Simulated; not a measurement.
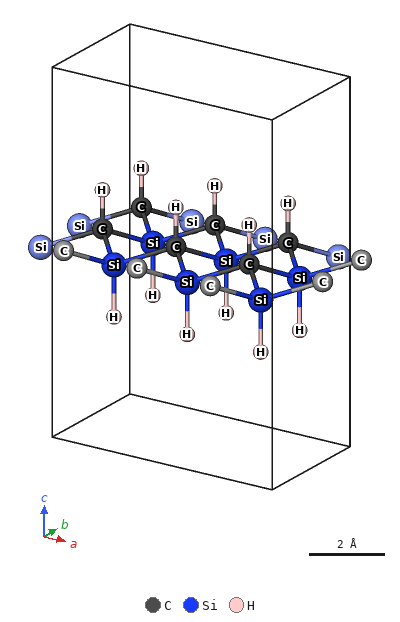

*The input geometry (ball-and-stick view of the 3 × 2 repeat of the cell, with the vacuum cut short, seen slightly off an axis; neighbours outside the cell are drawn fainter). An atom can appear more than once, as a periodic image.*

Near neighbours in the periodic cell (some may lie outside the picture): C has 1 H at 1.07 Å and 3 Si at 1.87 Å; Si has 3 C at 1.87 Å and 1 H at 1.42 Å; H has 1 C at 1.07 Å; H has 1 Si at 1.42 Å.

# Geometry relaxation, with input and output: CH2Si (part 1 of 2)

The run: geometry relaxation of CH2Si (slab, 4 atoms in the cell). Method and program: DFT PBE+D3(BJ), scalar-relativistic, plane waves, PAW, no spin polarisation.

It belongs to a series of runs on one base structure; here: sheet relaxed with its cell in the plane.

### Input file
```yaml
crystal:
  lattice:
    - [3.05371, 0.0, 0.0]
    - [-1.526855, 2.64459044, 0.0]
    - [0.0, 0.0, 20.1133332843]
  atoms:
    - { symbol: C, position: [0.33333333, 0.66666667, 0.5241962265] }
    - { symbol: Si, position: [0.66666667, 0.33333333, 0.4932051737] }
    - { symbol: H, position: [0.33333333, 0.66666667, 0.577394762] }
    - { symbol: H, position: [0.66666667, 0.33333333, 0.422605238] }
basis:
  ecutwfc: 600.0
  fft_grid_basis: typed
kpoints:
  mp_grid: { grid: [12, 12, 1] }
hamiltonian:
  xc: pbe
  dispersion: d3bj
  pseudopotentials: { kind: paw }
scf:
  occupations: { method: gaussian, width: 0.05 }
output:
  forces: true
  eigenvalues: true
  stress: true
efield:
  axis: 3
  dipole_correction: true
  ramp_width: 0.04
relax:
  adjacent_minimum: "off"
  f_tol: 0.02
  max_steps: 60
  cell: { fix: [c, alpha, beta], stress_tol: 0.05 }
```

Launch command:
```bash
dft run input.yaml --threads 4 --pin off --max-ram 8847MiB --backend cpu --events-out ev --progress --plain --runs-dir out
```

### The program's output
```
Engine: dft, aarch64-unknown-linux-gnu
Pseudopotentials: kind: paw
Pseudopotential: C, paw, valence charge 4, recommended cutoff 420 eV (normal), C.paw
Pseudopotential: Si, paw, valence charge 4, recommended cutoff 420 eV (normal), Si.paw
Pseudopotential: H, paw, valence charge 1, recommended cutoff 420 eV (normal), H.paw
Functional definition: PBE
  parameter kappa = 0.804
  parameter beta = 0.06672455060314922
  exchange = pbe_x(kappa = kappa, mu = beta*pi^2/3)
  correlation = pbe_c(beta = beta)
Crystal: 4 atoms, lattice volume = 162.432 Å³
Basis set: ecut = 600 eV, 5325 PW (Γ), exchange–correlation on 50×50×324 points (8 copies of the dense FFT grid, shifted against one another)
Bands: 9, of which v1, the nominal top of the filled ones, is band 5 counted from 1 (4 counted from 0)
Symmetry: 6 space group operations
Space group: P3m1 (ITA 156), of the structure as read, at distance tolerance 5.5e-5 Å
k-points: 19 of 144 (time reversal used)
Non-local potential: C, projectors of the file, l = 0: 2, l = 1: 2, l = 2: 1
Non-local potential: Si, projectors of the file, l = 0: 2, l = 1: 2, l = 2: 2
Non-local potential: H, projectors of the file, l = 0: 2, l = 1: 1
PAW form: soft (Blöchl's): semilocal exchange-correlation on the pseudo side does not see the compensation charge
PAW one-centre angular grid: C, 110 points (default); XC on 64 Gauss nodes
PAW one-centre angular grid: Si, 110 points (default); XC on 64 Gauss nodes
PAW one-centre angular grid: H, 110 points (default); XC on 64 Gauss nodes
Initial density: superposition of atomic densities (neutral atoms: chi_scale 0, normalization atom), corrected by the library's trained network
Initial wavefunctions: pseudopotential atomic-orbital guess
Functional: x = pbe(κ = 0.804, μ = 0.2195149727645171), c = pbe(β = 0.06672455060314922)
SCF iter   1: F=—  HF=-919.250056 eV  |F-HF|=—  |Δ(HF+E_count)|=         —  Δρ=1.90e-3  dr2=1.27e-2  ethr=1.77e-3  p=0.047 e·Å  D=5.23e-2 V/Å  ΔV_dip=-1.05 eV  dr2_dipole=3.36e-5  V_vac-E_F(+/−)=2.88/3.93 eV  ⟨swp⟩=7.7  Hψ=1636  notcnv=0
efield: sawtooth ramp at fractional position 0.9800 (placed from the atoms, in the widest stretch of the axis that holds none; the zero of the levels goes with the place), width 0.0400; the density the first Hamiltonian is built on has a dipole p = 0.047 e·Å; the dipole correction subtracts the counter field D = 5.23e-2 V/Å, which shifts the + side's vacuum level by -1.05 eV against the − side's; the planar-averaged density in the ramp window peaks in size at 1.6e-5 e/Å³
preconditioner: auto → none  [insulator: Δε(μ)=3.618 eV  Ē_g=11.823 eV  σ=0.050 eV  W_gap=1.00  n_scr=10 (ndim 8)  ℏωp=9.2 eV  f_vac=0.704  D(μ)=0.00/eV (n_scr^D=0)  ε∞_Penn≈1.6]
SCF iter   2: F=—  HF=-919.251819 eV  |F-HF|=—  |Δ(HF+E_count)|=   1.76e-3  Δρ=8.47e-4  dr2=5.90e-3  ethr=1.27e-4  p=0.043 e·Å  D=4.79e-2 V/Å  ΔV_dip=-0.96 eV  dr2_dipole=1.66e-3  V_vac-E_F(+/−)=2.70/3.67 eV  ⟨swp⟩=2.8  Hψ=473  notcnv=0
SCF iter   3: F=—  HF=-919.250779 eV  |F-HF|=—  |Δ(HF+E_count)|=   1.04e-3  Δρ=5.70e-4  dr2=1.46e-3  ethr=5.90e-5  p=0.061 e·Å  D=6.75e-2 V/Å  ΔV_dip=-1.36 eV  dr2_dipole=3.83e-5  V_vac-E_F(+/−)=2.57/3.93 eV  ⟨swp⟩=2.4  Hψ=305  notcnv=0
SCF iter   4: F=—  HF=-919.250771 eV  |F-HF|=—  |Δ(HF+E_count)|=   7.79e-6  Δρ=2.49e-4  dr2=2.56e-4  ethr=1.46e-5  p=0.062 e·Å  D=6.93e-2 V/Å  ΔV_dip=-1.39 eV  dr2_dipole=5.26e-6  V_vac-E_F(+/−)=2.50/3.90 eV  ⟨swp⟩=2.5  Hψ=253  notcnv=0
SCF iter   5: F=—  HF=-919.250804 eV  |F-HF|=—  |Δ(HF+E_count)|=   3.24e-5  Δρ=5.15e-5  dr2=7.41e-6  ethr=2.56e-6  p=0.064 e·Å  D=7.08e-2 V/Å  ΔV_dip=-1.42 eV  dr2_dipole=1.70e-7  V_vac-E_F(+/−)=2.46/3.88 eV  ⟨swp⟩=2.6  Hψ=300  notcnv=0
SCF iter   6: F=—  HF=-919.250829 eV  |F-HF|=—  |Δ(HF+E_count)|=   2.52e-5  Δρ=8.95e-6  dr2=1.10e-7  ethr=7.41e-8  p=0.064 e·Å  D=7.09e-2 V/Å  ΔV_dip=-1.43 eV  dr2_dipole=4.19e-9  V_vac-E_F(+/−)=2.44/3.87 eV  ⟨swp⟩=2.7  Hψ=256  notcnv=0
iter 7 did not close the SCF: its close was put off until two iterations running show no level that it waits for move by more than its bar (scf_convergence_deferred on its scf_iter line)
SCF iter   7: F=-919.250829 eV  HF=-919.250829 eV  |F-HF|=1.82e-9  |Δ(HF+E_count)|=   1.77e-7  Δρ=2.06e-6  dr2=6.26e-9  ethr=1.00e-9  p=0.064 e·Å  D=7.10e-2 V/Å  ΔV_dip=-1.43 eV  dr2_dipole=4.50e-11  V_vac-E_F(+/−)=2.44/3.87 eV  ⟨swp⟩=9.5  Hψ=1127  notcnv=0
iter 8 did not close the SCF: its close was put off until two iterations running show no level that it waits for move by more than its bar (scf_convergence_deferred on its scf_iter line)
SCF iter   8: F=-919.250829 eV  HF=-919.250829 eV  |F-HF|=2.95e-10  |Δ(HF+E_count)|=  6.73e-10  Δρ=7.25e-7  dr2=6.74e-10  ethr=6.26e-11  p=0.064 e·Å  D=7.10e-2 V/Å  ΔV_dip=-1.43 eV  dr2_dipole=1.95e-12  V_vac-E_F(+/−)=2.44/3.87 eV  ⟨swp⟩=3.8  Hψ=843  notcnv=0
iter 9 did not close the SCF: its close was put off until two iterations running show no level that it waits for move by more than its bar (scf_convergence_deferred on its scf_iter line)
SCF iter   9: F=-919.250829 eV  HF=-919.250829 eV  |F-HF|=7.73e-12  |Δ(HF+E_count)|=  4.73e-10  Δρ=1.89e-7  dr2=7.13e-11  ethr=6.74e-12  p=0.064 e·Å  D=7.10e-2 V/Å  ΔV_dip=-1.43 eV  dr2_dipole=2.62e-12  V_vac-E_F(+/−)=2.44/3.87 eV  ⟨swp⟩=1.7  Hψ=644  notcnv=0
SCF iter  10: F=-919.250829 eV  HF=-919.250829 eV  |F-HF|=3.41e-12  |Δ(HF+E_count)|=  2.23e-11  Δρ=4.06e-8  dr2=1.90e-12  ethr=1.00e-12  p=0.064 e·Å  D=7.10e-2 V/Å  ΔV_dip=-1.43 eV  dr2_dipole=8.39e-15  V_vac-E_F(+/−)=2.44/3.87 eV  ⟨swp⟩=1.0  Hψ=515  notcnv=0
SCF 1 converged in 10 iterations: F = -919.250829 eV  dr2 = 1.90e-12
  greatest PAW one-centre occupation: 0.652 electrons in one spin orbital (limit 2), on the C atom at site 0 (counted from 0), in its partial waves of l = 0
relax step   1: F+E_penalty+E_count = -919.25082901 eV  Δ(F+E_penalty+E_count) = +0.000e0 eV  max|allowed force component| = 1.973e0 eV/Å  Δτ_max = 0.0000 Å  P = +1.808 GPa  Ω = 162.432 Å³  fix = [c, alpha, beta]  reactions: c +2.946 GPa  (10 SCF iters, dr2 threshold 1.00e-7 eV, accepted)
Crystal: 4 atoms, lattice volume = 167.161 Å³
Basis set: ecut = 600 eV, 5589 PW (Γ), exchange–correlation on 50×50×324 points (8 copies of the dense FFT grid, shifted against one another)
Initial density: handed on by an earlier stage of this run
Initial wavefunctions: those handed on with the density
iter 1 solved again at ethr=4.35e-4 eV; its pass at ethr=3.10e-3 eV (dr2=4.35e-2 eV) is discarded
SCF iter   1: F=—  HF=-919.356430 eV  |F-HF|=—  |Δ(HF+E_count)|=         —  Δρ=3.71e-3  dr2=4.40e-2  ethr=4.35e-4  p=0.066 e·Å  D=7.10e-2 V/Å  ΔV_dip=-1.43 eV  dr2_dipole=2.83e-3  V_vac-E_F(+/−)=2.41/3.84 eV  ⟨swp⟩=1.0  Hψ=1621  notcnv=0
efield: sawtooth ramp at fractional position 0.9800 (handed on by an earlier solve), width 0.0400; the density the first Hamiltonian is built on has a dipole p = 0.066 e·Å; the dipole correction subtracts the counter field D = 7.10e-2 V/Å, which shifts the + side's vacuum level by -1.43 eV against the − side's; the planar-averaged density in the ramp window peaks in size at 9.7e-9 e/Å³
preconditioner: auto → none  [insulator: Δε(μ)=3.551 eV  Ē_g=11.491 eV  σ=0.050 eV  W_gap=1.00  n_scr=10 (ndim 8)  ℏωp=9.1 eV  f_vac=0.720  D(μ)=0.00/eV (n_scr^D=0)  ε∞_Penn≈1.6]
SCF iter   2: F=—  HF=-919.349813 eV  |F-HF|=—  |Δ(HF+E_count)|=   6.62e-3  Δρ=2.32e-3  dr2=2.28e-2  ethr=4.35e-4  p=0.102 e·Å  D=1.10e-1 V/Å  ΔV_dip=-2.21 eV  dr2_dipole=3.69e-3  V_vac-E_F(+/−)=2.47/4.69 eV  ⟨swp⟩=4.2  Hψ=448  notcnv=0
SCF iter   3: F=—  HF=-919.344048 eV  |F-HF|=—  |Δ(HF+E_count)|=   5.76e-3  Δρ=9.51e-4  dr2=1.56e-3  ethr=2.28e-4  p=0.078 e·Å  D=8.41e-2 V/Å  ΔV_dip=-1.69 eV  dr2_dipole=1.34e-4  V_vac-E_F(+/−)=2.57/4.26 eV  ⟨swp⟩=2.8  Hψ=415  notcnv=0
SCF iter   4: F=—  HF=-919.343736 eV  |F-HF|=—  |Δ(HF+E_count)|=   3.12e-4  Δρ=3.77e-4  dr2=1.61e-4  ethr=1.56e-5  p=0.082 e·Å  D=8.89e-2 V/Å  ΔV_dip=-1.79 eV  dr2_dipole=3.33e-6  V_vac-E_F(+/−)=2.56/4.35 eV  ⟨swp⟩=2.6  Hψ=260  notcnv=0
SCF iter   5: F=—  HF=-919.343733 eV  |F-HF|=—  |Δ(HF+E_count)|=   3.50e-6  Δρ=7.48e-5  dr2=4.44e-6  ethr=1.61e-6  p=0.081 e·Å  D=8.81e-2 V/Å  ΔV_dip=-1.77 eV  dr2_dipole=5.71e-10  V_vac-E_F(+/−)=2.58/4.35 eV  ⟨swp⟩=2.6  Hψ=252  notcnv=0
SCF iter   6: F=-919.343736 eV  HF=-919.343736 eV  |F-HF|=5.91e-8  |Δ(HF+E_count)|=   2.81e-6  Δρ=1.45e-5  dr2=2.27e-7  ethr=4.00e-9  p=0.081 e·Å  D=8.81e-2 V/Å  ΔV_dip=-1.77 eV  dr2_dipole=5.57e-9  V_vac-E_F(+/−)=2.58/4.35 eV  ⟨swp⟩=6.5  Hψ=1153  notcnv=0
SCF 2 converged in 6 iterations: F = -919.343736 eV  dr2 = 2.27e-7
  greatest PAW one-centre occupation: 0.649 electrons in one spin orbital (limit 2), on the C atom at site 0 (counted from 0), in its partial waves of l = 0
relax step   2: F+E_penalty+E_count = -919.34373562 eV  Δ(F+E_penalty+E_count) = -9.291e-2 eV  max|allowed force component| = 5.146e-1 eV/Å  Δτ_max = 0.0326 Å  P = +0.687 GPa  Ω = 167.161 Å³  energy of the carried Pulay correction = -9.957e-5 eV  fix = [c, alpha, beta]  reactions: c +1.322 GPa  (6 SCF iters, dr2 threshold 4.00e-7 eV, accepted)
Crystal: 4 atoms, lattice volume = 168.128 Å³
Basis set: ecut = 600 eV, 5625 PW (Γ), exchange–correlation on 50×50×324 points (8 copies of the dense FFT grid, shifted against one another)
iter 1 solved again at ethr=1.03e-4 eV; its pass at ethr=3.10e-3 eV (dr2=1.03e-2 eV) is discarded
SCF iter   1: F=—  HF=-919.358869 eV  |F-HF|=—  |Δ(HF+E_count)|=         —  Δρ=2.47e-3  dr2=9.50e-3  ethr=1.03e-4  p=0.082 e·Å  D=8.81e-2 V/Å  ΔV_dip=-1.77 eV  dr2_dipole=6.16e-5  V_vac-E_F(+/−)=2.53/4.30 eV  ⟨swp⟩=1.1  Hψ=1513  notcnv=0
efield: sawtooth ramp at fractional position 0.9800 (handed on by an earlier solve), width 0.0400; the density the first Hamiltonian is built on has a dipole p = 0.082 e·Å; the dipole correction subtracts the counter field D = 8.81e-2 V/Å, which shifts the + side's vacuum level by -1.77 eV against the − side's; the planar-averaged density in the ramp window peaks in size at 3.0e-7 e/Å³
preconditioner: auto → none  [insulator: Δε(μ)=3.598 eV  Ē_g=11.478 eV  σ=0.050 eV  W_gap=1.00  n_scr=10 (ndim 8)  ℏωp=9.1 eV  f_vac=0.713  D(μ)=0.00/eV (n_scr^D=0)  ε∞_Penn≈1.6]
SCF iter   2: F=—  HF=-919.356350 eV  |F-HF|=—  |Δ(HF+E_count)|=   2.52e-3  Δρ=8.18e-4  dr2=1.13e-3  ethr=9.50e-5  p=0.076 e·Å  D=8.23e-2 V/Å  ΔV_dip=-1.66 eV  dr2_dipole=1.07e-4  V_vac-E_F(+/−)=2.65/4.31 eV  ⟨swp⟩=2.5  Hψ=330  notcnv=0
SCF iter   3: F=—  HF=-919.356154 eV  |F-HF|=—  |Δ(HF+E_count)|=   1.96e-4  Δρ=4.39e-4  dr2=3.58e-4  ethr=1.13e-5  p=0.083 e·Å  D=8.90e-2 V/Å  ΔV_dip=-1.79 eV  dr2_dipole=4.81e-5  V_vac-E_F(+/−)=2.59/4.38 eV  ⟨swp⟩=2.3  Hψ=261  notcnv=0
SCF iter   4: F=—  HF=-919.356113 eV  |F-HF|=—  |Δ(HF+E_count)|=   4.10e-5  Δρ=2.46e-4  dr2=9.47e-5  ethr=3.58e-6  p=0.080 e·Å  D=8.58e-2 V/Å  ΔV_dip=-1.73 eV  dr2_dipole=5.69e-6  V_vac-E_F(+/−)=2.60/4.32 eV  ⟨swp⟩=2.1  Hψ=219  notcnv=0
SCF iter   5: F=—  HF=-919.356097 eV  |F-HF|=—  |Δ(HF+E_count)|=   1.54e-5  Δρ=9.23e-5  dr2=8.80e-6  ethr=9.47e-7  p=0.080 e·Å  D=8.64e-2 V/Å  ΔV_dip=-1.74 eV  dr2_dipole=3.52e-7  V_vac-E_F(+/−)=2.60/4.33 eV  ⟨swp⟩=2.5  Hψ=247  notcnv=0
SCF iter   6: F=-919.356097 eV  HF=-919.356098 eV  |F-HF|=3.89e-8  |Δ(HF+E_count)|=   2.59e-7  Δρ=1.83e-5  dr2=3.23e-7  ethr=4.00e-9  p=0.080 e·Å  D=8.66e-2 V/Å  ΔV_dip=-1.74 eV  dr2_dipole=4.55e-9  V_vac-E_F(+/−)=2.59/4.34 eV  ⟨swp⟩=6.1  Hψ=1130  notcnv=0
SCF 3 converged in 6 iterations: F = -919.356097 eV  dr2 = 3.23e-7
  greatest PAW one-centre occupation: 0.646 electrons in one spin orbital (limit 2), on the C atom at site 0 (counted from 0), in its partial waves of l = 0
relax step   3: F+E_penalty+E_count = -919.35609749 eV  Δ(F+E_penalty+E_count) = -1.236e-2 eV  max|allowed force component| = 8.414e-2 eV/Å  Δτ_max = 0.0280 Å  P = +0.037 GPa  Ω = 168.128 Å³  energy of the carried Pulay correction = -1.196e-4 eV  fix = [c, alpha, beta]  reactions: c -0.009 GPa  (6 SCF iters, dr2 threshold 4.00e-7 eV, accepted)
Crystal: 4 atoms, lattice volume = 168.457 Å³
Basis set: ecut = 600 eV, 5649 PW (Γ), exchange–correlation on 50×50×324 points (8 copies of the dense FFT grid, shifted against one another)
iter 1 solved again at ethr=1.03e-6 eV; its pass at ethr=3.10e-3 eV (dr2=1.03e-4 eV) is discarded
```

Cost: the run behind this (4 atoms in its input) took 8 s on 4 threads of Arm Neoverse V2, with a peak memory of 0.5 GiB. The host was shared, and the program was a development build.
